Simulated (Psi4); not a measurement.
## CH6AsNSi: interaction calculation (part 1 of 2)

- system: CH6AsNSi
- method: B3LYP/def2-TZVP, RKS, dispersion D3(BJ) (Psi4 1.11)

The geometry comes from this level: GFN2-xTB.

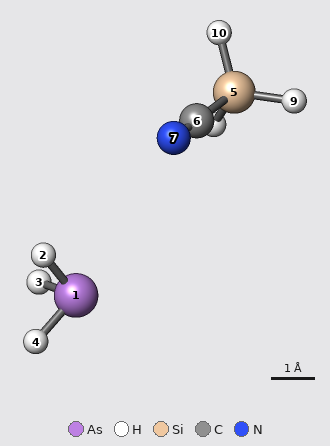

Fig. 1: The input geometry (ball-and-stick view, seen at a tilt; atoms are numbered from 1 in the order of the input). Bond lengths as drawn: As–H 1.49 to 1.51 Å, C–N 1.15 Å, C–Si 1.87 Å and H–Si 1.46 Å.

## Key numbers

- outcome: converged
- basis functions: 183
- hardware: 1 thread of Intel Xeon @ 2.50GHz (Skylake/Cascade Lake), 176 GiB of memory available, shared host
- wall time: 44 s
- peak memory: 1.1 GiB

## The input (run.py)
```python
import psi4

psi4.set_memory(1600000000)
psi4.set_num_threads(1)
psi4.set_output_file('run.log', False)

geom = psi4.geometry("""
0 1
As     2.413600    -1.102200     0.849670
H      1.950500    -1.357980     2.240130
H      1.454110    -2.132050     0.351590
H      3.448980    -2.184390     1.010130
--
0 1
Si    -3.607130     2.542730    -1.941880
C     -2.349610     1.914070    -0.706450
N     -1.583290     1.531520     0.055860
H     -3.595460     1.594960    -3.053420
H     -3.155970     3.876920    -2.330570
H     -4.888790     2.565340    -1.236850
symmetry c1
no_reorient
no_com
""")

options = {'reference': 'rks'}
psi4.set_options(options)

e_tot, wfn = psi4.energy("b3lyp-d3(bj)/def2-TZVP", bsse_type=['cp', 'nocp'], return_wfn=True)
print('E =', round(e_tot, 9))
```

Command:
```bash
python run.py
```

## What the program printed
```
Psi4 1.11 release

   => Loading Basis Set <=

    Name: DEF2-TZVP
    Role: ORBITAL
    Keyword: BASIS

   => B3LYP-D3(BJ): Empirical Dispersion <=

        s6 =       1.000000
        s8 =       1.988900
        a1 =       0.398100
        a2 =       4.421100

         ---------------------------------------------------------
                                   SCF
                              RKS Reference
                        1 Threads,   1525 MiB Core
         ---------------------------------------------------------

  ==> Geometry <==

    Molecular point group: c1
    Full point group: C1

    Geometry (in Bohr), charge = 0, multiplicity = 1:

       Center              X                  Y                   Z               Mass
    ------------   -----------------  -----------------  -----------------  -----------------
         SI          -6.816487798923     4.805063310985    -3.669621368504    27.976926534650
         C           -4.440119401637     3.617068084955    -1.334997021330    12.000000000000
         N           -2.991984477176     2.894153355661     0.105560101368    14.003074004430
         H           -6.794434695039     3.014037581060    -5.770127545995     1.007825032230
         H           -5.963918960161     7.326317010310    -4.404139016208     1.007825032230
         H           -9.238474184877     4.847790018682    -2.337307758272     1.007825032230

  Running in c1 symmetry.

  Rotational constants: A =      0.79690  B =      0.01864  C =      0.01833 [cm^-1]
  Rotational constants: A =  23890.53407  B =    558.84134  C =    549.61175 [MHz]
  Nuclear repulsion =   82.740723113750107

  Charge       = 0
  Multiplicity = 1
  Electrons    = 30
  Nalpha       = 15
  Nbeta        = 15

  ==> Algorithm <==

  SCF Algorithm Type is DF.
  DIIS enabled.
  MOM disabled.
  Fractional occupation disabled.
  Guess Type is SAD.
  Energy threshold   = 1.00e-06
  Density threshold  = 1.00e-06
  Integral threshold = 1.00e-12

  ==> Primary Basis <==

  Basis Set: DEF2-TZVP
    Blend: DEF2-TZVP
    Number of shells: 47
    Number of basis functions: 117
    Number of Cartesian functions: 132
    Spherical Harmonics?: true
    Max angular momentum: 3

  ==> DFT Potential <==

   => LibXC <=

    Version 7.1.2

   => Composite Functional: B3LYP-D3BJ2B <=

    B3LYP-d3bj2b Hyb-GGA Exchange-Correlation Functional

    Deriv               =              1
    GGA                 =           TRUE
    Meta                =          FALSE

    Exchange Hybrid     =           TRUE
    MP2 Hybrid          =          FALSE

   => Exchange Functionals <=

    0.0800   Slater exchange
    0.7200         Becke 88

   => Exact (HF) Exchange <=

    0.2000               HF

   => Correlation Functionals <=

    0.1900   Vosko, Wilk & Nusair (VWN5_RPA)
    0.8100   Lee, Yang & Parr

   => LibXC Density Thresholds  <==

    XC_HYB_GGA_XC_B3LYP:  1.00E-15

   => Molecular Quadrature <=

    Radial Scheme          =       TREUTLER
    Pruning Scheme         =           NONE
    Nuclear Scheme         =       TREUTLER

    Blocking Scheme        =         OCTREE
    BS radius alpha        =              1
    Pruning alpha          =              1
    Radial Points          =             75
    Spherical Points       =            302
    Total Points           =         130575
    Total Blocks           =           1046
    Max Points             =            255
    Max Functions          =            115
    Weights Tolerance      =       1.00E-15

   => Loading Basis Set <=

    Name: (DEF2-TZVP AUX)
    Role: JKFIT
    Keyword: DF_BASIS_SCF

  ==> Integral Setup <==

  DFHelper Memory: AOs need 0.037 GiB; user supplied 0.761 GiB.
  SCF_SUBTYPE=INCORE selected. In-core MEM_DF algorithm will be used.
  Using in-core AOs.

  ==> MemDFJK: Density-Fitted J/K Matrices <==

    J tasked:                   Yes
    K tasked:                   Yes
    wK tasked:                   No
    Memory [MiB]:               779
    Algorithm:                 Core
    Schwarz Cutoff:           1E-12
    Mask sparsity (%):       1.4756
    Fitting Condition:        1E-10

   => Auxiliary Basis Set <=

  Basis Set: (DEF2-TZVP AUX)
    Blend: DEF2-UNIVERSAL-JKFIT
    Number of shells: 106
    Number of basis functions: 334
    Number of Cartesian functions: 397
    Spherical Harmonics?: true
    Max angular momentum: 4

  Cached 100.0% of DFT collocation blocks in 0.356 [GiB].

  Minimum eigenvalue in the overlap matrix is 5.0327175854E-04.
  Reciprocal condition number of the overlap matrix is 8.8529598263E-05.
    Using symmetric orthogonalization.

  ==> Pre-Iterations <==

  SCF Guess: Superposition of Atomic Densities via on-the-fly atomic UHF (no occupation information).

   -------------------------
    Irrep   Nso     Nmo
   -------------------------
     A        117     117
   -------------------------
    Total     117     117
   -------------------------

  ==> Iterations <==

                           Total Energy        Delta E     RMS |[F,P]|

   @DF-RKS iter SAD:  -383.50990143873366   -3.83510e+02   0.00000e+00
   @DF-RKS iter   1:  -384.03511470677188   -5.25213e-01   5.46796e-03 DIIS/ADIIS
   @DF-RKS iter   2:  -383.85387702364909    1.81238e-01   7.20152e-03 DIIS/ADIIS
   @DF-RKS iter   3:  -384.15409444500352   -3.00217e-01   3.06491e-03 DIIS/ADIIS
   @DF-RKS iter   4:  -384.21026353010410   -5.61691e-02   5.20688e-04 DIIS/ADIIS
   @DF-RKS iter   5:  -384.21197624435513   -1.71271e-03   1.46171e-04 DIIS/ADIIS
   @DF-RKS iter   6:  -384.21209656167747   -1.20317e-04   2.22018e-05 DIIS
   @DF-RKS iter   7:  -384.21209974313626   -3.18146e-06   2.44985e-06 DIIS
   @DF-RKS iter   8:  -384.21209978260384   -3.94676e-08   3.32938e-07 DIIS
  Energy and wave function converged.

  ==> Post-Iterations <==

   Electrons on quadrature grid:
      Ntotal   =   30.0000003861 ; deviation = 3.861e-07

    Orbital Energies [Eh]
    ---------------------

    Doubly Occupied:

       1A    -66.154042     2A    -14.328277     3A    -10.200692
       4A     -5.317368     5A     -3.676579     6A     -3.674228
       7A     -3.674215     8A     -0.916749     9A     -0.616998
      10A     -0.464939    11A     -0.403496    12A     -0.403101
      13A     -0.370050    14A     -0.352367    15A     -0.352240

    Virtual:

      16A     -0.025065    17A     -0.024815    18A     -0.009293
      19A      0.029695    20A      0.053806    21A      0.054108
      22A      0.100757    23A      0.140381    24A      0.140472
      25A      0.202236    26A      0.225254    27A      0.225414
      28A      0.276336    29A      0.290376    30A      0.290556
      31A      0.313460    32A      0.313649    33A      0.321336
      34A      0.385339    35A      0.436221    36A      0.474462
      37A      0.475313    38A      0.496038    39A      0.496652
      40A      0.500051    41A      0.656310    42A      0.693259
      43A      0.693944    44A      0.795589    45A      0.849681
      46A      0.853765    47A      0.854520    48A      0.974815
      49A      0.975271    50A      1.014605    51A      1.015113
      52A      1.027481    53A      1.054516    54A      1.055015
      55A      1.114204    56A      1.211966    57A      1.256334
      58A      1.257074    59A      1.257336    60A      1.302345
      61A      1.302678    62A      1.361541    63A      1.361773
      64A      1.407018    65A      1.505035    66A      1.505322
      67A      1.692337    68A      1.732624    69A      1.732906
      70A      1.811390    71A      1.812794    72A      1.845338
      73A      1.965964    74A      1.966924    75A      1.983196
      76A      2.092721    77A      2.170975    78A      2.273448
      79A      2.288889    80A      2.289174    81A      2.398298
      82A      2.491188    83A      2.491794    84A      2.579891
      85A      2.661164    86A      2.674424    87A      2.764948
      88A      2.766643    89A      2.862840    90A      2.863054
      91A      2.987336    92A      2.987864    93A      3.069168
      94A      3.070388    95A      3.234003    96A      3.407543
      97A      3.407996    98A      3.455281    99A      3.962867
     100A      3.963254   101A      4.152237   102A      4.477281
     103A      4.477375   104A      4.600000   105A      4.600072
     106A      4.943157   107A      4.943202   108A      5.416155
     109A      5.482691   110A      5.483053   111A      5.809556
     112A      6.139088   113A      6.140510   114A      6.503763
     115A     11.278532   116A     22.488390   117A     31.967427

    Final Occupation by Irrep:
              A
    DOCC [    15 ]
    NA   [    15 ]
    NB   [    15 ]

  @DF-RKS Final Energy:  -384.21209978260384

   => Energetics <=

    Nuclear Repulsion Energy =             82.7407231137501071
    One-Electron Energy =                -692.2580296306912260
    Two-Electron Energy =                 253.0262104053756218
    DFT Exchange-Correlation Energy =     -27.7144144311314236
    Empirical Dispersion Energy =          -0.0065892399069463
    VV10 Nonlocal Energy =                  0.0000000000000000
    Total Energy =                       -384.2120997826037865

Computation Completed

Properties will be evaluated at   0.000000,   0.000000,   0.000000 [a0]

Properties computed using the SCF density matrix

 Multipole Moments:

 ------------------------------------------------------------------------------------
     Multipole            Electronic (a.u.)      Nuclear  (a.u.)        Total (a.u.)
 ------------------------------------------------------------------------------------

 L = 1.  Multiply by 2.5417464519 to convert [e a0] to [Debye]
 Dipole X            :        164.0280148         -165.0122648           -0.9842499
 Dipole Y            :       -123.9288044          124.4205130            0.4917086
 Dipole Z            :         70.1819155          -71.1573349           -0.9754194
 Magnitude           :                                                    1.4703633

 ------------------------------------------------------------------------------------

	total time  =          5 seconds =       0.08 minutes

    Psi4 run time: 0:00:05.32

    -----------------------------------------------------------------------
                               Psi4 1.11 release

    h
    h
    h

    -----------------------------------------------------------------------

    Memory:     1.5 GiB
    Threads:    1
                ecpint, einsums, f̶o̶r̶t̶e̶, gauxc, gcp, g̶d̶m̶a̶, geometric, g̶p̶u̶_̶d̶f̶c̶c̶,
                i̶n̶t̶e̶g̶r̶a̶t̶o̶r̶x̶x̶, i̶p̶i̶, libefp, m̶d̶i̶, m̶p̶2̶d̶, m̶r̶c̶c̶, ooo,
                o̶p̶e̶n̶f̶e̶r̶m̶i̶o̶n̶p̶s̶i̶4̶, pcmsolver, p̶s̶i̶4̶f̶o̶c̶k̶c̶i̶, p̶s̶i̶x̶a̶s̶,
                p̶y̶e̶i̶n̶s̶u̶m̶s̶, r̶e̶s̶p̶, s̶i̶m̶i̶n̶t̶, s̶n̶s̶m̶p̶2̶,
                v̶2̶r̶d̶m̶_̶c̶a̶s̶s̶c̶f̶

  ==> Geometry <==

    Molecular point group: c1
    Full point group: C1

    Geometry (in Bohr), charge = 0, multiplicity = 1:

       Center              X                  Y                   Z               Mass
    ------------   -----------------  -----------------  -----------------  -----------------
         AS           4.561042976405    -2.082856135480     1.605643597018    74.921594570000
         H            3.685910807706    -2.566210283849     4.233232185422     1.007825032230
         H            2.747869656290    -4.028990585782     0.664408808450     1.007825032230
         H            6.517627612182    -4.127898851189     1.908869051109     1.007825032230
         SI          -6.816487798923     4.805063310985    -3.669621368504    27.976926534650
         C           -4.440119401637     3.617068084955    -1.334997021330    12.000000000000
         N           -2.991984477176     2.894153355661     0.105560101368    14.003074004430
         H           -6.794434695039     3.014037581060    -5.770127545995     1.007825032230
         H           -5.963918960161     7.326317010310    -4.404139016208     1.007825032230
         H           -9.238474184877     4.847790018682    -2.337307758272     1.007825032230

  Running in c1 symmetry.

  Rotational constants: A =      0.43602  B =      0.01110  C =      0.01108 [cm^-1]
  Rotational constants: A =  13071.58835  B =    332.88140  C =    332.02846 [MHz]
  Nuclear repulsion =  207.363395611774109

  Charge       = 0
  Multiplicity = 1
  Electrons    = 66
  Nalpha       = 33
  Nbeta        = 33

  ==> Primary Basis <==

  Basis Set: DEF2-TZVP
    Blend: DEF2-TZVP
    Number of shells: 75
    Number of basis functions: 183
    Number of Cartesian functions: 205
    Spherical Harmonics?: true
    Max angular momentum: 3

   => Molecular Quadrature <=

    Radial Scheme          =       TREUTLER
    Pruning Scheme         =           NONE
    Nuclear Scheme         =       TREUTLER

    Blocking Scheme        =         OCTREE
    BS radius alpha        =              1
    Pruning alpha          =              1
    Radial Points          =             75
    Spherical Points       =            302
    Total Points           =         218138
    Total Blocks           =           1687
    Max Points             =            256
    Max Functions          =            139
    Weights Tolerance      =       1.00E-15

  ==> Integral Setup <==

  DFHelper Memory: AOs need 0.134 GiB; user supplied 0.523 GiB.
  SCF_SUBTYPE=INCORE selected. In-core MEM_DF algorithm will be used.
  Using in-core AOs.

  ==> MemDFJK: Density-Fitted J/K Matrices <==

    J tasked:                   Yes
    K tasked:                   Yes
    wK tasked:                   No
    Memory [MiB]:               535
    Algorithm:                 Core
    Schwarz Cutoff:           1E-12
    Mask sparsity (%):      24.8261
    Fitting Condition:        1E-10

   => Auxiliary Basis Set <=

  Basis Set: (DEF2-TZVP AUX)
    Blend: DEF2-UNIVERSAL-JKFIT
    Number of shells: 184
    Number of basis functions: 654
    Number of Cartesian functions: 828
    Spherical Harmonics?: true
    Max angular momentum: 5

  Cached 100.0% of DFT collocation blocks in 0.595 [GiB].

  Minimum eigenvalue in the overlap matrix is 4.9506506057E-04.
  Reciprocal condition number of the overlap matrix is 8.7085834925E-05.
    Using symmetric orthogonalization.

  ==> Pre-Iterations <==

  SCF Guess: Superposition of Atomic Densities via on-the-fly atomic UHF (no occupation information).

   -------------------------
    Irrep   Nso     Nmo
   -------------------------
     A        183     183
   -------------------------
    Total     183     183
   -------------------------

  ==> Iterations <==

                           Total Energy        Delta E     RMS |[F,P]|
```
